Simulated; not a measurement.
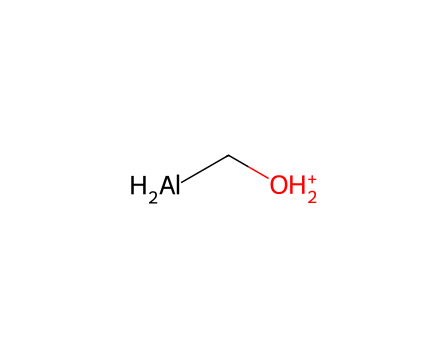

The drawing above gives the connectivity. The species has charge +1 and is a spin singlet. The geometry was computed by an optimisation with PBE0-D4/def2-TZVP. No frequency run is at hand to confirm it as a minimum.

Describe the 3D structure.

It has 9 atoms: 1 carbon, 6 hydrogen, 1 aluminium and 1 oxygen (CH6AlO(+)). Its SMILES string is `[OH2+][CH2][AlH2]`. The point group is C1. Coordination: 1 O trigonal pyramidal; 1 C tetrahedral; 1 Al trigonal planar.

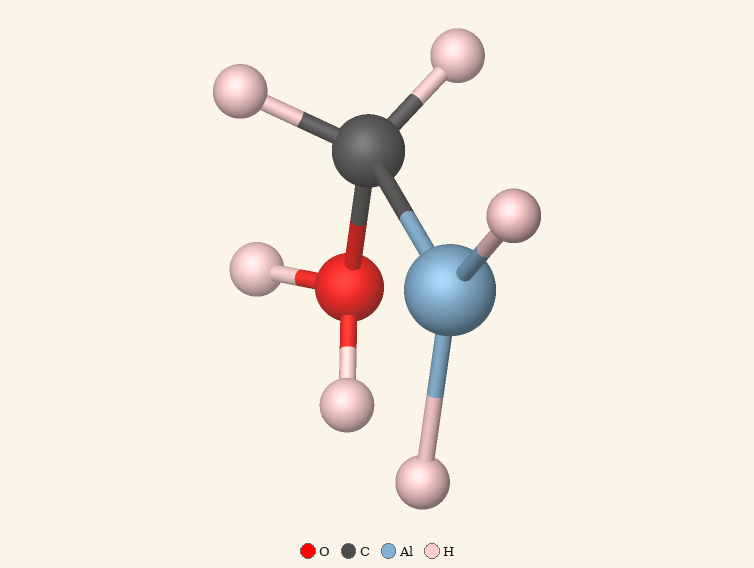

Timing: the PBE0-D4/def2-TZVP relaxation behind this (9 atoms in its input) needed 19 s (wall time) on 2 threads of Arm Neoverse V2. The host was shared with other jobs. The program was a development build.
